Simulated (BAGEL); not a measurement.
# B3LYP/6-31G(d) (density fitting with cc-pvqz-jkfit, spherical functions) run of C6H6 (Benzvalene)

What is the energy change on altering one bond length of C6H6 (Benzvalene) at B3LYP/6-31G* (density fitting with cc-pvqz-jkfit, spherical functions)? 

The calculation is run with BAGEL 1.2.2.

2 further runs of the same task are left out: 2 set aside as unsound or not needed.

**1. The structure to begin with**

C6H6 has 12 atoms, charge 0, and is taken as a singlet. SMILES: `C1=CC2C3C1C23`. Geometry: relaxed at PBE0-D4/def2-TZVP. This is one conformer, not always the lowest.

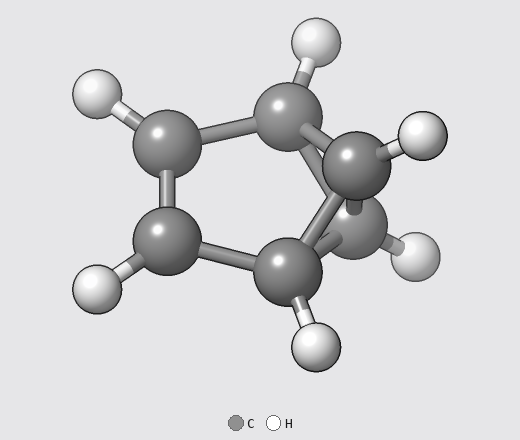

Viewed from a chosen angle; carbon grey, hydrogen white.

**2. A single-point energy at B3LYP/6-31G(d) (density fitting with cc-pvqz-jkfit, spherical functions)**

The input, dft.json:

```json
{ "bagel": [

{
  "title": "molecule",
  "basis": "6-31gs.json",
  "df_basis": "cc-pvqz-jkfit",
  "angstrom": "true",
  "geometry": [
    { "atom": "C", "xyz": [      -0.524790,      -1.200480,      -0.595490 ] },
    { "atom": "C", "xyz": [      -0.082000,      -1.277450,       0.657690 ] },
    { "atom": "C", "xyz": [       0.395270,       0.103330,       1.000410 ] },
    { "atom": "C", "xyz": [       0.887780,       0.776570,      -0.265960 ] },
    { "atom": "C", "xyz": [      -0.314560,       0.226720,      -1.008650 ] },
    { "atom": "C", "xyz": [      -0.425830,       1.110400,       0.218640 ] },
    { "atom": "H", "xyz": [      -0.950080,      -1.977870,      -1.213180 ] },
    { "atom": "H", "xyz": [      -0.056260,      -2.133250,       1.316240 ] },
    { "atom": "H", "xyz": [       0.817850,       0.372370,       1.960410 ] },
    { "atom": "H", "xyz": [       1.761520,       1.350110,      -0.539440 ] },
    { "atom": "H", "xyz": [      -0.576140,       0.614680,      -1.985180 ] },
    { "atom": "H", "xyz": [      -0.932760,       2.034850,       0.454530 ] }
  ]
},

{
  "title": "ks",
  "xc_func": "b3lyp"
},

{
  "title": "print",
  "file": "orbitals.molden",
  "orbitals": "true"
}

]}
```

The basis set 6-31G* is read from a file made from the Basis Set Exchange's data (not shown).

On the command line:

```
$ BAGEL_NUM_THREADS=1 BAGEL dft.json > dft.out
```

The program printed:

```text
* using 1 threads per process

  ===============================================================
  ===============================================================

  *** Geometry ***

  { "atom" : "C", "xyz" : [     -0.991709,     -2.268578,     -1.125313 ] },
  { "atom" : "C", "xyz" : [     -0.154958,     -2.414031,      1.242854 ] },
  { "atom" : "C", "xyz" : [      0.746952,      0.195265,      1.890501 ] },
  { "atom" : "C", "xyz" : [      1.677661,      1.467505,     -0.502592 ] },
  { "atom" : "C", "xyz" : [     -0.594432,      0.428439,     -1.906072 ] },
  { "atom" : "C", "xyz" : [     -0.804702,      2.098352,      0.413170 ] },
  { "atom" : "H", "xyz" : [     -1.795391,     -3.737633,     -2.292578 ] },
  { "atom" : "H", "xyz" : [     -0.106316,     -4.031258,      2.487333 ] },
  { "atom" : "H", "xyz" : [      1.545513,      0.703677,      3.704638 ] },
  { "atom" : "H", "xyz" : [      3.328790,      2.551338,     -1.019394 ] },
  { "atom" : "H", "xyz" : [     -1.088747,      1.161577,     -3.751447 ] },
  { "atom" : "H", "xyz" : [     -1.762661,      3.845309,      0.858937 ] },

  Number of auxiliary basis functions:      942

  Since a DF basis is specified, we compute 2- and 3-index integrals:
    o Being stored without compression. Storage requirement is 0.069 GB

  Number of basis functions:       96
  Number of electrons      :       42

    * METHOD: MOLECULE                             1.21

  *** Kohn-Sham DFT ***

    * Removing 27000 points whose weight is below 1.00e-10
    * Grid points: 151872

  === Nuclear Repulsion ===
   215.3544894859

       - DIIS with orbital gradients will be used.

  === KS iteration (b3lyp / 6-31gs.json) ===
      0       -185.51243129          0.18287174           0.67
      1       -182.49712139          0.14289322           0.65
      2       -176.66973693          0.19603875           0.66
      3       -221.05972200          0.10662834           0.67
      4       -220.33413813          0.11563712           0.63
      5       -220.58999937          0.11478599           0.64
      6       -224.90278779          0.10230140           0.64
      7       -176.11088273          0.19632314           0.65
      8       -231.41378753          0.03540163           0.64
      9       -231.74858612          0.02490057           0.65
     10       -232.10379890          0.00381425           0.63
     11       -232.11201885          0.00206715           0.63
     12       -232.11423646          0.00076384           0.65
     13       -232.11458138          0.00008581           0.66
     14       -232.11458472          0.00004557           0.67
     15       -232.11458546          0.00003115           0.65
     16       -232.11458597          0.00000651           0.64
     17       -232.11458599          0.00000068           0.64
     18       -232.11458600          0.00000035           0.67
     19       -232.11458600          0.00000014           0.67
     20       -232.11458599          0.00000004           0.67
     21       -232.11458599          0.00000001           0.65
     22       -232.11458600          0.00000000           0.65
    * SCF iteration converged.

    * Permanent dipole moment:
           (   -0.080353,    -0.327674,     0.008272) a.u.

    * METHOD: KS                                  16.15

    * METHOD: PRINT                                0.03

  ===============================================================
```

It took 18 s on 1 thread of Arm Neoverse V1, shared host; peak memory 0.68 GiB.

**3. The distorted shape at the same level**

The input, input.json:

```json
{ "bagel": [

{
  "title": "molecule",
  "basis": "6-31gs.json",
  "df_basis": "cc-pvqz-jkfit",
  "angstrom": true,
  "geometry": [
    { "atom": "C", "xyz": [   -0.786946,   -1.372564,   -0.513435 ] },
    { "atom": "C", "xyz": [   -0.344156,   -1.449534,    0.739745 ] },
    { "atom": "C", "xyz": [    0.133114,   -0.068754,    1.082465 ] },
    { "atom": "C", "xyz": [    0.625624,    0.604486,   -0.183905 ] },
    { "atom": "C", "xyz": [   -0.576716,    0.054636,   -0.926595 ] },
    { "atom": "C", "xyz": [   -0.687986,    0.938316,    0.300695 ] },
    { "atom": "H", "xyz": [   -1.212236,   -2.149954,   -1.131125 ] },
    { "atom": "H", "xyz": [   -0.318416,   -2.305334,    1.398295 ] },
    { "atom": "H", "xyz": [    0.555694,    0.200286,    2.042465 ] },
    { "atom": "H", "xyz": [    1.761520,    1.350110,   -0.539440 ] },
    { "atom": "H", "xyz": [   -0.838296,    0.442596,   -1.903125 ] },
    { "atom": "H", "xyz": [   -1.194916,    1.862766,    0.536585 ] }
  ]
},
{
  "title": "ks",
  "xc_func": "b3lyp"
},
{
  "title": "print",
  "file": "orbitals.molden",
  "orbitals": true
}

]}
```

The basis set 6-31G* is read from a file made from the Basis Set Exchange's data (not shown).

On the command line:

```
$ BAGEL_NUM_THREADS=1 BAGEL input.json > input.out
```

The program printed:

```text
* using 1 threads per process

  ===============================================================
  ===============================================================

  *** Geometry ***

  { "atom" : "C", "xyz" : [     -1.487112,     -2.593770,     -0.970252 ] },
  { "atom" : "C", "xyz" : [     -0.650361,     -2.739222,      1.397915 ] },
  { "atom" : "C", "xyz" : [      0.251549,     -0.129926,      2.045562 ] },
  { "atom" : "C", "xyz" : [      1.182258,      1.142313,     -0.347530 ] },
  { "atom" : "C", "xyz" : [     -1.089835,      0.103247,     -1.751011 ] },
  { "atom" : "C", "xyz" : [     -1.300105,      1.773160,      0.568231 ] },
  { "atom" : "H", "xyz" : [     -2.290794,     -4.062824,     -2.137516 ] },
  { "atom" : "H", "xyz" : [     -0.601719,     -4.356450,      2.642395 ] },
  { "atom" : "H", "xyz" : [      1.050109,      0.378486,      3.859699 ] },
  { "atom" : "H", "xyz" : [      3.328790,      2.551338,     -1.019394 ] },
  { "atom" : "H", "xyz" : [     -1.584150,      0.836385,     -3.596385 ] },
  { "atom" : "H", "xyz" : [     -2.258064,      3.520118,      1.013999 ] },

  Number of auxiliary basis functions:      942

  Since a DF basis is specified, we compute 2- and 3-index integrals:
    o Being stored without compression. Storage requirement is 0.069 GB

  Number of basis functions:       96
  Number of electrons      :       42

    * METHOD: MOLECULE                             1.22

  *** Kohn-Sham DFT ***

    * Removing 26628 points whose weight is below 1.00e-10
    * Grid points: 152244

  === Nuclear Repulsion ===
   214.0286698444

       - DIIS with orbital gradients will be used.

  === KS iteration (b3lyp / 6-31gs.json) ===
      0       -185.43028276          0.18266723           0.69
      1       -182.40173993          0.14146996           0.66
      2       -176.00170338          0.19674318           0.65
      3       -217.17392131          0.12198689           0.66
      4       -223.27656551          0.11077829           0.67
      5       -223.96531668          0.11178850           0.67
      6       -223.35594202          0.11575260           0.68
      7       -185.49442512          0.17655609           0.66
      8       -231.45197128          0.02882507           0.66
      9       -231.67287955          0.02663609           0.67
     10       -232.05132845          0.00665476           0.68
     11       -232.07208191          0.00292883           0.69
     12       -232.07555518          0.00176486           0.69
     13       -232.07739928          0.00034504           0.67
     14       -232.07746842          0.00006849           0.66
     15       -232.07747139          0.00001210           0.68
     16       -232.07747142          0.00000957           0.68
     17       -232.07747146          0.00000389           0.67
     18       -232.07747147          0.00000136           0.70
     19       -232.07747147          0.00000067           0.66
     20       -232.07747147          0.00000010           0.67
     21       -232.07747147          0.00000006           0.67
     22       -232.07747147          0.00000001           0.67
     23       -232.07747147          0.00000001           0.69
    * SCF iteration converged.

    * Permanent dipole moment:
           (    0.064234,    -0.247374,    -0.037881) a.u.

    * METHOD: KS                                  17.31

    * METHOD: PRINT                                0.02

  ===============================================================
```

Run time: 19 s. Hardware: 1 thread of Arm Neoverse V1, shared host; peak memory 0.68 GiB.

**4. Results**

Level: B3LYP/6-31G* (density fitting with cc-pvqz-jkfit, spherical functions).

```
                                                          quantity          value
                                         first shape: total energy  -232.11459 Eh
                                        first shape: dipole moment         0.86 D
                                          first shape: HOMO energy       -5.71 eV
                                          first shape: LUMO energy        0.63 eV
                                        first shape: HOMO–LUMO gap        6.34 eV
                                     distorted shape: total energy  -232.07747 Eh
                                    distorted shape: dipole moment         0.66 D
                                      distorted shape: HOMO energy       -5.82 eV
                                      distorted shape: LUMO energy        0.55 eV
                                    distorted shape: HOMO–LUMO gap        6.37 eV
energy change with the C4–H10 bond stretched from 1.080 to 1.404 Å       1.010 eV
```

In words: With the C4–H10 bond stretched from 1.080 to 1.404 Å the energy rises by 1.01 eV (97 kJ/mol). The first shape isn't relaxed at this level, so the change isn't measured from a minimum.
